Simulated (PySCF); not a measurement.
# CH₂NSeSi radical: EPR parameters

Wanted: EPR parameters for CH₂NSeSi radical (`N#C[SiH][SeH]`).

Programs: PySCF 2.14.0, with routines of our own; each step states its level. All values are computed. Atoms count from 0.

## Step 1: The system as given

6 atoms, charge 0, multiplicity 2; geometry from: GFN2-xTB.

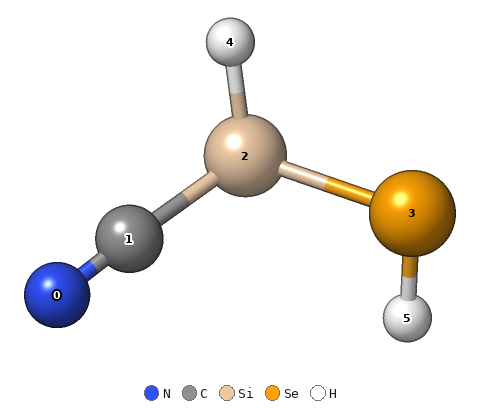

The starting geometry (nitrogen blue, carbon grey, silicon light orange, selenium orange, hydrogen white).

## Step 2: Relaxing the molecule at PBE0-D3(BJ)/def2-SVP

Job settings and geometry (Å):

```
{"job": {"xc": "PBE0", "basis": "def2-SVP", "d3": "d3bj", "grid": 1, "maxiter": 30, "kind": "geom"}, "charge": 0, "multiplicity": 2}
N     -2.242755    -1.261181    -0.003612
C     -1.404695    -0.477778    -0.071477
Si    -0.025442     0.720785    -0.385137
Se     1.960933     0.088384     0.545218
H     -0.391984     2.019118     0.170975
H      2.107065    -1.087336    -0.277543
```

Started as:

```console
OMP_NUM_THREADS=1 python heavy_run.py task.json out
```

One launch serves the whole session: the jobs run in the order shown.

The program printed:

```text
step   0  E = -2784.10549671  max force = 0.027145
step   1  E = -2784.10663599  max force = 0.005064
step   2  E = -2784.10699397  max force = 0.001233
step   3  E = -2784.10706987  max force = 0.001044
step   4  E = -2784.10712988  max force = 0.000866
step   5  E = -2784.10714178  max force = 0.000691
step   6  E = -2784.10714439  max force = 0.000269
optimisation converged
```

Run time: 53 s. Hardware: 1 thread of Arm Neoverse N1, shared host; peak memory 0.38 GiB.

The steps of the relaxation:

```tsv
step	energy from step 0 (eV)	largest force component (eV/Å)
0	0.0000	1.3959
1	-0.0310	0.2604
2	-0.0407	0.0634
3	-0.0428	0.0537
4	-0.0444	0.0445
5	-0.0448	0.0355
6	-0.0448	0.0138
```

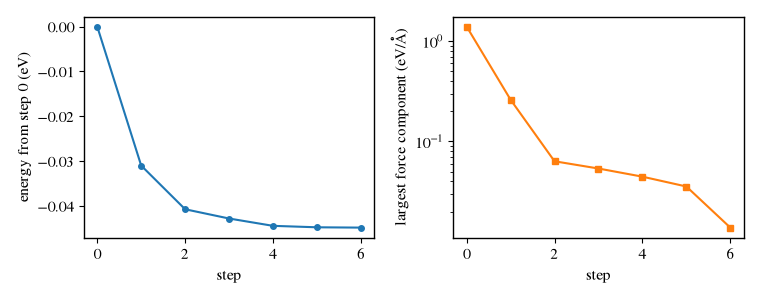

Energy and force, step by step.

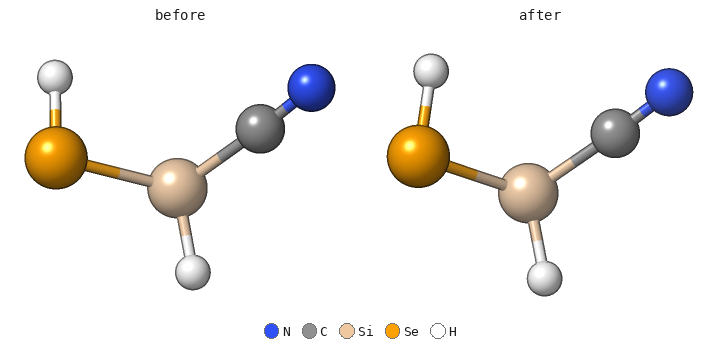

The geometry before (left) and after (right).

Close pairs (by a distance rule), those that changed most:

```tsv
bond	before (Å)	after (Å)	change (Å)
Si2–H4	1.459	1.491	+0.032
Se3–H5	1.442	1.472	+0.030
Si2–Se3	2.283	2.267	-0.015
N0–C1	1.149	1.163	+0.013
C1–Si2	1.854	1.848	-0.006
```

The next job starts from the end point, and lists it.

```tsv
at the end point	value
point group (found at 0.08 Å tolerance)	C1
rotational constants (GHz, main isotopes)	10.535, 1.545, 1.365
dipole moment (D)	2.88
⟨S²⟩	0.754
```

## Step 3: EPR parameters: PBE0/pcH-1 Se:dyall-v2z (speed of light times 2), spin–orbit

Job settings and geometry (Å):

```
{"job": {"kind": "hepr", "xc": "PBE0", "basis": {"default": "pcH-1", "Se": "dyall-v2z"}, "rel": "so", "c_scale": 2.0}, "charge": 0, "multiplicity": 2}
N     -2.196829    -1.137175    -0.320790
C     -1.320633    -0.373531    -0.293524
Si     0.111817     0.788215    -0.413730
Se     1.892191    -0.025063     0.730791
H     -0.275793     2.090779     0.199468
H      1.793316    -1.339764     0.075790
```

With the program's defaults for keys left out, this is: PBE0/pcH-1 Se:dyall-v2z EPR parameters from three collinear SCF solutions, X2C with spin-orbit coupling, screened-nuclear two-electron part, Gaussian nuclei, gas phase.

The program printed:

```text
spin-free SCF
coarse grid: 28992 points
cycle   1  E = -2791.6032769987  dE = -5.677e+00  |g| = 1.144e+00  |ddm| = 1.714e+00
cycle   2  E = -2791.4690118459  dE =  1.343e-01  |g| = 7.577e-01  |ddm| = 6.857e-01
cycle   3  E = -2791.4285393259  dE =  4.047e-02  |g| = 7.450e-01  |ddm| = 8.005e-01
cycle   4  E = -2791.6596186991  dE = -2.311e-01  |g| = 1.415e-01  |ddm| = 4.231e-01
cycle   5  E = -2791.6640006005  dE = -4.382e-03  |g| = 2.591e-02  |ddm| = 7.048e-02
cycle   6  E = -2791.6642554785  dE = -2.549e-04  |g| = 5.057e-03  |ddm| = 2.083e-02
cycle   7  E = -2791.6642727923  dE = -1.731e-05  |g| = 2.028e-03  |ddm| = 7.446e-03
cycle   8  E = -2791.6642767975  dE = -4.005e-06  |g| = 8.269e-04  |ddm| = 3.721e-03
final grid: 57944 points
cycle   9  E = -2791.6643403704  dE = -8.409e-07  |g| = 9.751e-04  |ddm| = 2.013e-03
cycle  10  E = -2791.6643405037  dE = -1.333e-07  |g| = 1.278e-03  |ddm| = 2.137e-03
cycle  11  E = -2791.6643411114  dE = -6.076e-07  |g| = 1.993e-04  |ddm| = 1.113e-03
cycle  12  E = -2791.6643412451  dE = -1.337e-07  |g| = 1.541e-04  |ddm| = 5.647e-04
cycle  13  E = -2791.6643413036  dE = -5.853e-08  |g| = 7.521e-05  |ddm| = 5.293e-04
cycle  14  E = -2791.6643413070  dE = -3.339e-09  |g| = 3.681e-05  |ddm| = 7.236e-05
converged SCF energy = -2791.6643413070
two-component SCF, magnetisation along principal axis 1
cycle   1  E = -2791.6604730211  dE = -2.792e+03  |FDS-SDF| = 6.127e+00
cycle   2  E = -2791.6681961172  dE = -7.723e-03  |FDS-SDF| = 2.122e-02
cycle   3  E = -2791.6682025789  dE = -6.462e-06  |FDS-SDF| = 8.069e-04
cycle   4  E = -2791.6682029875  dE = -4.086e-07  |FDS-SDF| = 4.414e-04
cycle   5  E = -2791.6682030356  dE = -4.811e-08  |FDS-SDF| = 4.252e-04
cycle   6  E = -2791.6682030983  dE = -6.272e-08  |FDS-SDF| = 7.577e-05
cycle   7  E = -2791.6682031019  dE = -3.628e-09  |FDS-SDF| = 3.581e-05
converged, E = -2791.6682031019
two-component SCF, magnetisation along principal axis 2
cycle   1  E = -2791.6604730211  dE = -2.792e+03  |FDS-SDF| = 6.127e+00
cycle   2  E = -2791.6681961267  dE = -7.723e-03  |FDS-SDF| = 2.122e-02
cycle   3  E = -2791.6682025890  dE = -6.462e-06  |FDS-SDF| = 8.066e-04
cycle   4  E = -2791.6682029967  dE = -4.077e-07  |FDS-SDF| = 4.410e-04
cycle   5  E = -2791.6682030445  dE = -4.777e-08  |FDS-SDF| = 4.248e-04
cycle   6  E = -2791.6682031068  dE = -6.234e-08  |FDS-SDF| = 7.538e-05
cycle   7  E = -2791.6682031103  dE = -3.468e-09  |FDS-SDF| = 3.534e-05
converged, E = -2791.6682031103
two-component SCF, magnetisation along principal axis 3
cycle   1  E = -2791.6604730211  dE = -2.792e+03  |FDS-SDF| = 6.127e+00
cycle   2  E = -2791.6681961304  dE = -7.723e-03  |FDS-SDF| = 2.122e-02
cycle   3  E = -2791.6682025959  dE = -6.465e-06  |FDS-SDF| = 8.069e-04
cycle   4  E = -2791.6682030045  dE = -4.087e-07  |FDS-SDF| = 4.411e-04
cycle   5  E = -2791.6682030524  dE = -4.789e-08  |FDS-SDF| = 4.251e-04
cycle   6  E = -2791.6682031148  dE = -6.239e-08  |FDS-SDF| = 7.535e-05
cycle   7  E = -2791.6682031183  dE = -3.449e-09  |FDS-SDF| = 3.524e-05
converged, E = -2791.6682031183

g tensor 2.00170 2.00282 2.01268   isotropic 2.00573

Hyperfine (MHz)
atom isotope      a_iso        A1        A2        A3
  0    14N        2.36      -2.29      -1.83      11.21
  1    13C       43.89      35.22      42.15      54.29
  2   29Si     -621.46    -761.92    -552.62    -549.84
  3   77Se       -5.02    -107.90     -88.41     181.24
  4     1H       52.92      46.01      52.70      60.05
  5     1H        1.47      -2.10       0.84       5.66

Field gradients (au) and densities at the nuclei (bohr^-3)
atom        Vxx        Vyy        Vzz        centre      nuclear mean
  0 N      0.5026     0.5802    -1.0828        204.736        204.730
  1 C      0.1934     0.2035    -0.3969        125.964        125.961
  2 Si     0.0841     0.3236    -0.4077       1665.902       1666.870
  3 Se     0.9435     3.4155    -4.3590      28949.663      28923.472
  4 H     -0.0635    -0.0743     0.1378          0.415          0.415
  5 H     -0.0791    -0.1059     0.1851          0.392          0.392
without picture change
  3 Se                          -4.3944                     35349.646
```

It took 1.9 min on 1 thread of Arm Neoverse N1, shared host; peak memory 0.84 GiB.

The speed of light is scaled on purpose, to show how the size of relativistic effects follows it; these values describe no real molecule and stay out of the summary.

## Step 4: EPR parameters: PBE0/cc-pVDZ Se:x2c-TZVPall-s, spin–orbit

Job settings and geometry (Å):

```
{"job": {"kind": "hepr", "xc": "PBE0", "basis": {"default": "cc-pVDZ", "Se": "x2c-TZVPall-s"}, "rel": "so", "nucleus": "point"}, "charge": 0, "multiplicity": 2}
N     -2.196829    -1.137175    -0.320790
C     -1.320633    -0.373531    -0.293524
Si     0.111817     0.788215    -0.413730
Se     1.892191    -0.025063     0.730791
H     -0.275793     2.090779     0.199468
H      1.793316    -1.339764     0.075790
```

With the program's defaults for keys left out, this is: PBE0/cc-pVDZ Se:x2c-TZVPall-s EPR parameters from three collinear SCF solutions, X2C with spin-orbit coupling, screened-nuclear two-electron part, point nuclei, gas phase.

The program printed:

```text
spin-free SCF
coarse grid: 28992 points
cycle   1  E = -2813.4506896176  dE =  3.429e-01  |g| = 2.874e-01  |ddm| = 3.090e+00
cycle   2  E = -2813.3009916067  dE =  1.497e-01  |g| = 6.184e-01  |ddm| = 1.220e+00
cycle   3  E = -2813.4965042904  dE = -1.955e-01  |g| = 8.368e-02  |ddm| = 7.826e-01
cycle   4  E = -2813.4994768838  dE = -2.973e-03  |g| = 2.325e-02  |ddm| = 1.517e-01
cycle   5  E = -2813.4997972249  dE = -3.203e-04  |g| = 1.084e-02  |ddm| = 6.124e-02
cycle   6  E = -2813.4998544506  dE = -5.723e-05  |g| = 2.606e-03  |ddm| = 1.848e-02
cycle   7  E = -2813.4998617347  dE = -7.284e-06  |g| = 9.870e-04  |ddm| = 8.656e-03
final grid: 57944 points
cycle   8  E = -2813.4998474607  dE = -1.268e-06  |g| = 1.100e-03  |ddm| = 3.835e-03
cycle   9  E = -2813.4998476508  dE = -1.901e-07  |g| = 1.404e-03  |ddm| = 3.432e-03
cycle  10  E = -2813.4998484971  dE = -8.462e-07  |g| = 2.879e-04  |ddm| = 1.681e-03
cycle  11  E = -2813.4998485897  dE = -9.264e-08  |g| = 2.797e-04  |ddm| = 6.966e-04
cycle  12  E = -2813.4998487176  dE = -1.279e-07  |g| = 1.451e-04  |ddm| = 1.022e-03
cycle  13  E = -2813.4998487527  dE = -3.502e-08  |g| = 3.161e-05  |ddm| = 6.227e-04
cycle  14  E = -2813.4998487558  dE = -3.166e-09  |g| = 2.400e-05  |ddm| = 1.792e-04
converged SCF energy = -2813.4998487558
two-component SCF, magnetisation along principal axis 1
cycle   1  E = -2813.4438808908  dE = -2.813e+03  |FDS-SDF| = 3.844e+00
cycle   2  E = -2813.5095507323  dE = -6.567e-02  |FDS-SDF| = 6.969e-02
cycle   3  E = -2813.5096415268  dE = -9.079e-05  |FDS-SDF| = 2.554e-03
cycle   4  E = -2813.5096479141  dE = -6.387e-06  |FDS-SDF| = 1.391e-03
cycle   5  E = -2813.5096487687  dE = -8.545e-07  |FDS-SDF| = 6.442e-04
cycle   6  E = -2813.5096491773  dE = -4.086e-07  |FDS-SDF| = 1.577e-04
cycle   7  E = -2813.5096491978  dE = -2.053e-08  |FDS-SDF| = 1.347e-04
cycle   8  E = -2813.5096492071  dE = -9.250e-09  |FDS-SDF| = 5.363e-05
converged, E = -2813.5096492071
two-component SCF, magnetisation along principal axis 2
cycle   1  E = -2813.4438808908  dE = -2.813e+03  |FDS-SDF| = 3.844e+00
cycle   2  E = -2813.5095508661  dE = -6.567e-02  |FDS-SDF| = 6.970e-02
cycle   3  E = -2813.5096416632  dE = -9.080e-05  |FDS-SDF| = 2.552e-03
cycle   4  E = -2813.5096480327  dE = -6.369e-06  |FDS-SDF| = 1.389e-03
cycle   5  E = -2813.5096488797  dE = -8.470e-07  |FDS-SDF| = 6.418e-04
cycle   6  E = -2813.5096492815  dE = -4.018e-07  |FDS-SDF| = 1.564e-04
cycle   7  E = -2813.5096493007  dE = -1.922e-08  |FDS-SDF| = 1.330e-04
cycle   8  E = -2813.5096493093  dE = -8.553e-09  |FDS-SDF| = 5.183e-05
converged, E = -2813.5096493093
two-component SCF, magnetisation along principal axis 3
cycle   1  E = -2813.4438808908  dE = -2.813e+03  |FDS-SDF| = 3.844e+00
cycle   2  E = -2813.5095509191  dE = -6.567e-02  |FDS-SDF| = 6.970e-02
cycle   3  E = -2813.5096417620  dE = -9.084e-05  |FDS-SDF| = 2.553e-03
cycle   4  E = -2813.5096481447  dE = -6.383e-06  |FDS-SDF| = 1.390e-03
cycle   5  E = -2813.5096489933  dE = -8.486e-07  |FDS-SDF| = 6.422e-04
cycle   6  E = -2813.5096493950  dE = -4.017e-07  |FDS-SDF| = 1.559e-04
cycle   7  E = -2813.5096494138  dE = -1.881e-08  |FDS-SDF| = 1.323e-04
cycle   8  E = -2813.5096494222  dE = -8.371e-09  |FDS-SDF| = 5.132e-05
converged, E = -2813.5096494222

g tensor 1.99876 2.00399 2.04326   isotropic 2.01534

Hyperfine (MHz)
atom isotope      a_iso        A1        A2        A3
  0    14N        4.50       0.32       0.65      12.52
  1    13C       35.63      27.57      33.95      45.36
  2   29Si     -550.07    -670.43    -492.54    -487.25
  3   77Se      -14.94    -118.93     -91.54     165.67
  4     1H       47.84      40.59      47.49      55.43
  5     1H        1.46      -2.13       0.66       5.84

Field gradients (au) and densities at the nuclei (bohr^-3)
atom        Vxx        Vyy        Vzz        centre      nuclear mean
  0 N      0.4216     0.4849    -0.9065        196.625        196.625
  1 C      0.1404     0.1495    -0.2899        121.065        121.065
  2 Si     0.0639     0.2942    -0.3580       1577.776       1577.776
  3 Se     1.0287     3.4115    -4.4402      35193.322      35193.322
  4 H     -0.0731    -0.0832     0.1563          0.331          0.331
  5 H     -0.0853    -0.1072     0.1926          0.315          0.315
without picture change
  3 Se                          -4.5940                     53149.455
```

It took 69 s on 1 thread of Arm Neoverse N1, shared host; peak memory 0.75 GiB.

From this job:

```tsv
quantity	value
g(iso)	2.0153
```

Mulliken spin populations:

```tsv
atom	value (e)
N0	0.10
C1	-0.03
Si2	0.77
Se3	0.14
H4	0.02
H5	0.00
```

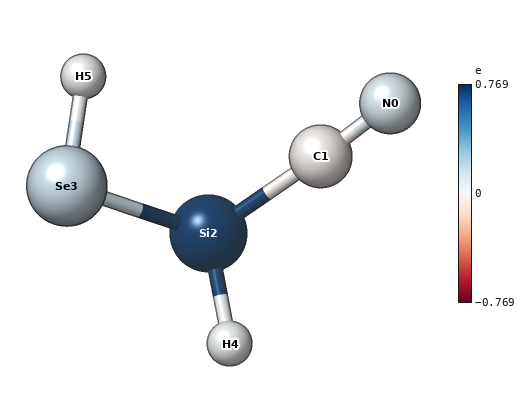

Mulliken spin populations, as colours on the atoms.

## Step 5: EPR parameters: BHandHLYP/pcSseg-1 Se:jorge-DZP, spin–orbit

Job settings and geometry (Å):

```
{"job": {"kind": "hepr", "xc": "BHandHLYP", "basis": {"default": "pcSseg-1", "Se": "jorge-DZP"}, "rel": "so"}, "charge": 0, "multiplicity": 2}
N     -2.152892    -1.114432    -0.314374
C     -1.294220    -0.366060    -0.287654
Si     0.109581     0.772451    -0.405455
Se     1.854347    -0.024562     0.716175
H     -0.270277     2.048963     0.195479
H      1.757450    -1.312969     0.074274
```

Level: BHandHLYP/pcSseg-1 Se:jorge-DZP EPR parameters from three collinear SCF solutions, X2C with spin-orbit coupling, screened-nuclear two-electron part, Gaussian nuclei, gas phase.

The program printed:

```text
spin-free SCF
coarse grid: 28992 points
cycle   1  E = -2811.2687296218  dE =  2.370e-01  |g| = 3.149e-01  |ddm| = 1.800e+00
cycle   2  E = -2811.2208186092  dE =  4.791e-02  |g| = 4.870e-01  |ddm| = 6.639e-01
cycle   3  E = -2811.3305683411  dE = -1.097e-01  |g| = 5.283e-02  |ddm| = 3.368e-01
cycle   4  E = -2811.3320737283  dE = -1.505e-03  |g| = 2.236e-02  |ddm| = 7.469e-02
cycle   5  E = -2811.3323970746  dE = -3.233e-04  |g| = 7.055e-03  |ddm| = 3.587e-02
cycle   6  E = -2811.3324341164  dE = -3.704e-05  |g| = 2.777e-03  |ddm| = 1.109e-02
cycle   7  E = -2811.3324467161  dE = -1.260e-05  |g| = 1.095e-03  |ddm| = 7.711e-03
cycle   8  E = -2811.3324505471  dE = -3.831e-06  |g| = 6.285e-04  |ddm| = 3.905e-03
final grid: 57944 points
cycle   9  E = -2811.3324746776  dE = -1.042e-06  |g| = 4.629e-04  |ddm| = 1.277e-03
cycle  10  E = -2811.3324752424  dE = -5.648e-07  |g| = 3.615e-04  |ddm| = 8.440e-04
cycle  11  E = -2811.3324755622  dE = -3.198e-07  |g| = 2.980e-04  |ddm| = 6.299e-04
cycle  12  E = -2811.3324759680  dE = -4.057e-07  |g| = 2.098e-04  |ddm| = 1.344e-03
cycle  13  E = -2811.3324760195  dE = -5.156e-08  |g| = 4.785e-05  |ddm| = 4.213e-04
cycle  14  E = -2811.3324760260  dE = -6.526e-09  |g| = 2.889e-05  |ddm| = 1.357e-04
converged SCF energy = -2811.3324760260
two-component SCF, magnetisation along principal axis 1
cycle   1  E = -2811.2802214338  dE = -2.811e+03  |FDS-SDF| = 4.366e+00
cycle   2  E = -2811.3490858663  dE = -6.886e-02  |FDS-SDF| = 1.424e-01
cycle   3  E = -2811.3493070250  dE = -2.212e-04  |FDS-SDF| = 5.205e-03
cycle   4  E = -2811.3493259772  dE = -1.895e-05  |FDS-SDF| = 1.952e-03
cycle   5  E = -2811.3493317897  dE = -5.812e-06  |FDS-SDF| = 9.423e-04
cycle   6  E = -2811.3493326599  dE = -8.702e-07  |FDS-SDF| = 3.595e-04
cycle   7  E = -2811.3493328892  dE = -2.293e-07  |FDS-SDF| = 1.175e-04
cycle   8  E = -2811.3493329220  dE = -3.275e-08  |FDS-SDF| = 4.448e-05
cycle   9  E = -2811.3493329249  dE = -2.985e-09  |FDS-SDF| = 3.314e-05
converged, E = -2811.3493329249
two-component SCF, magnetisation along principal axis 2
cycle   1  E = -2811.2802214337  dE = -2.811e+03  |FDS-SDF| = 4.366e+00
cycle   2  E = -2811.3490859554  dE = -6.886e-02  |FDS-SDF| = 1.424e-01
cycle   3  E = -2811.3493070935  dE = -2.211e-04  |FDS-SDF| = 5.202e-03
cycle   4  E = -2811.3493259810  dE = -1.889e-05  |FDS-SDF| = 1.945e-03
cycle   5  E = -2811.3493317251  dE = -5.744e-06  |FDS-SDF| = 9.347e-04
cycle   6  E = -2811.3493325690  dE = -8.439e-07  |FDS-SDF| = 3.507e-04
cycle   7  E = -2811.3493327848  dE = -2.158e-07  |FDS-SDF| = 1.114e-04
cycle   8  E = -2811.3493328141  dE = -2.930e-08  |FDS-SDF| = 4.134e-05
converged, E = -2811.3493328141
two-component SCF, magnetisation along principal axis 3
cycle   1  E = -2811.2802214338  dE = -2.811e+03  |FDS-SDF| = 4.366e+00
cycle   2  E = -2811.3490859733  dE = -6.886e-02  |FDS-SDF| = 1.424e-01
cycle   3  E = -2811.3493071537  dE = -2.212e-04  |FDS-SDF| = 5.204e-03
cycle   4  E = -2811.3493260679  dE = -1.891e-05  |FDS-SDF| = 1.946e-03
cycle   5  E = -2811.3493318230  dE = -5.755e-06  |FDS-SDF| = 9.346e-04
cycle   6  E = -2811.3493326657  dE = -8.427e-07  |FDS-SDF| = 3.492e-04
cycle   7  E = -2811.3493328786  dE = -2.128e-07  |FDS-SDF| = 1.095e-04
cycle   8  E = -2811.3493329066  dE = -2.804e-08  |FDS-SDF| = 4.072e-05
converged, E = -2811.3493329066

g tensor 2.00037 2.00317 2.04496   isotropic 2.01617

Hyperfine (MHz)
atom isotope      a_iso        A1        A2        A3
  0    14N        6.88       1.87       2.50      16.28
  1    13C       40.11      29.37      38.90      52.07
  2   29Si     -575.46    -725.23    -504.11    -497.04
  3   77Se       18.33     -84.46     -58.58     198.04
  4     1H       52.38      44.91      52.21      60.03
  5     1H        0.93      -3.28      -0.10       6.18

Field gradients (au) and densities at the nuclei (bohr^-3)
atom        Vxx        Vyy        Vzz        centre      nuclear mean
  0 N      0.5882     0.6729    -1.2611        186.974        186.973
  1 C      0.2393     0.2537    -0.4930        115.173        115.173
  2 Si     0.0931     0.3283    -0.4214       1576.650       1576.631
  3 Se     0.8717     3.5412    -4.4129      24139.214      24146.719
  4 H     -0.0742    -0.0860     0.1602          0.362          0.362
  5 H     -0.0933    -0.1227     0.2160          0.358          0.358
without picture change
  3 Se                          -4.5375                     32267.779
```

Run time: 64 s. Hardware: 1 thread of Arm Neoverse N1, shared host; peak memory 0.65 GiB.

All coordinates were scaled by 0.98, so these values belong to a distorted geometry and are kept out of the summary.

(Part 1 of 2 ends here.)
